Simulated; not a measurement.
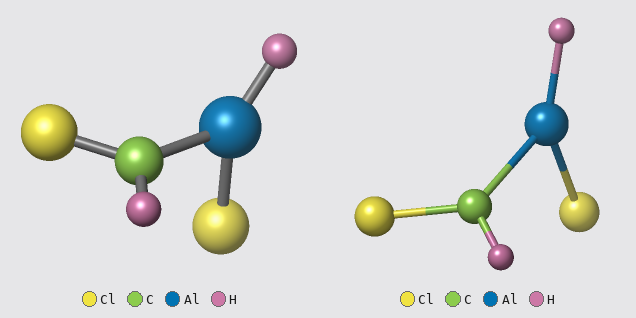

Figure made from data computed with an electronic-structure code.

The same structure drawn twice, from different directions.

Charge +1, singlet.

Q: Count the atoms of each element.

A: CH2AlCl2(+), 6 atoms: 1 carbon, 2 hydrogen, 1 aluminium and 2 chlorine.

Q: How many bonds of each kind are drawn?

A: 1 C–Cl, 1 C–Al, 1 C–H, 1 Al–Cl, 1 Al–H. Sticks follow a distance rule.

Q: Which point group does it belong to?

A: C1.

Q: How many atoms are distinct by symmetry?

A: 6: 1 Cl, 1 C, 1 Al, 1 Cl, 1 H, 1 H.

Time and hardware: the PBE0-D4/def2-TZVP run behind this (6 atoms in its input) took 68 s of wall time on 2 threads of Arm Neoverse V1. The host was shared, so the time is rough. The program was a development build.
